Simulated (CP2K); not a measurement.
Consider tetrahydrothiophene at its PBE geometry (Å).

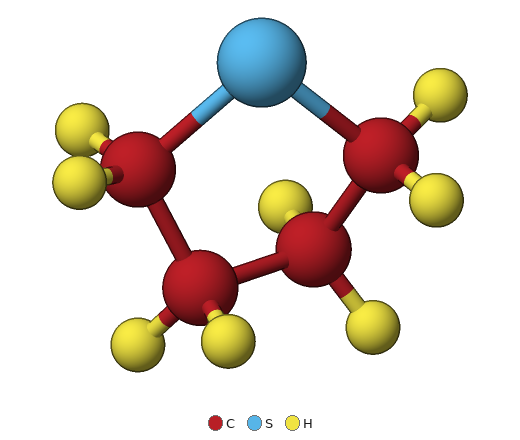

The molecule (carbon red, sulfur blue, hydrogen yellow).

```xyz
13

C     0.5547   -0.8541   -0.2452
C    -0.8670   -0.5405    0.2313
C    -1.1609    0.8980   -0.2060
S     0.4102    1.8313    0.0183
C     1.4317    0.3128    0.2177
H     0.9252   -1.8114    0.1496
H     0.5709   -0.9184   -1.3436
H    -1.6088   -1.2407   -0.1798
H    -0.9135   -0.6122    1.3284
H    -1.4589    0.9405   -1.2627
H    -1.9450    1.3727    0.3960
H     1.7149    0.2035    1.2739
H     2.3465    0.4185   -0.3779
```

Method: CP2K XAS_TDP, all-electron GAPW, PBEh(45%), aug-cc-pVDZ, TDA, GW2X-corrected core level, no relativity.

**Question.** Predict the bright core excitations at the C K edge.

Leading lines: C1 289.87 eV and C3 289.39 eV. The leading line of an atom is its first one with 35 % of the strongest within 2.5 eV of its lowest line over the strength cut. Core ionisation energies at this level: C1 292.01 and C3 292.16 eV.

The first six lines of each atom with a strength over 0.0015:

| atom | energy (eV) | states | strength, one atom | above the computed threshold |
| --- | --- | --- | --- | --- |
| C1 (bonded to 2 C and 2 H), 2 alike | 289.87 | 1 | 0.0090 |  |
|  | 290.38 | 1 | 0.0180 |  |
|  | 290.70 | 1 | 0.0086 |  |
|  | 291.11 | 1 | 0.0020 |  |
|  | 291.31 | 1 | 0.0026 |  |
|  | 291.58 | 1 | 0.0042 |  |
| C3 (bonded to C, S and 2 H), 2 alike | 289.39 | 1 | 0.0429 |  |
|  | 290.14 | 1 | 0.0120 |  |
|  | 290.62 | 1 | 0.0183 |  |
|  | 290.94 | 1 | 0.0029 |  |
|  | 291.81 | 1 | 0.0047 |  |
|  | 291.98 | 1 | 0.0022 |  |

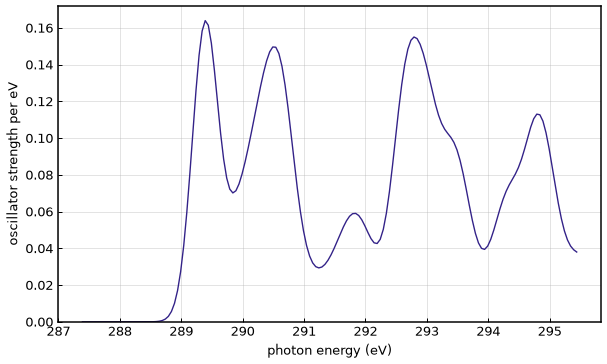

All atoms added, broadened by 0.5 eV.

Lines are vertical, at one geometry, with no vibrational structure. GW2X ionisation energies and lines can be off by 1 to 2 eV either way, and a good line position may hide errors that cancel. These values hold no scalar relativity, about 0.1 eV for C 1s. Rydberg lines, and the discretised continuum above threshold, depend on the basis and the box.

The run (CP2K, core-level spectrum, PBEh(45%), all-electron, C4H8S, 13 atoms, basis aug-cc-pVDZ) took 34 s on 2 threads of Arm Neoverse V1, shared host.

[Banner, clock and machine lines of the logs are left out without a mark of their own.]

[Logs are printed without paths, hosts, clocks, repeated set-up lines and the standing remarks that a program may print on its own settings, such as how far it seeks lower states.]

[Hosts, paths, dates, database ids (printed as entryN), source tags and the programs' standing remarks are cut or masked in the printed files.]
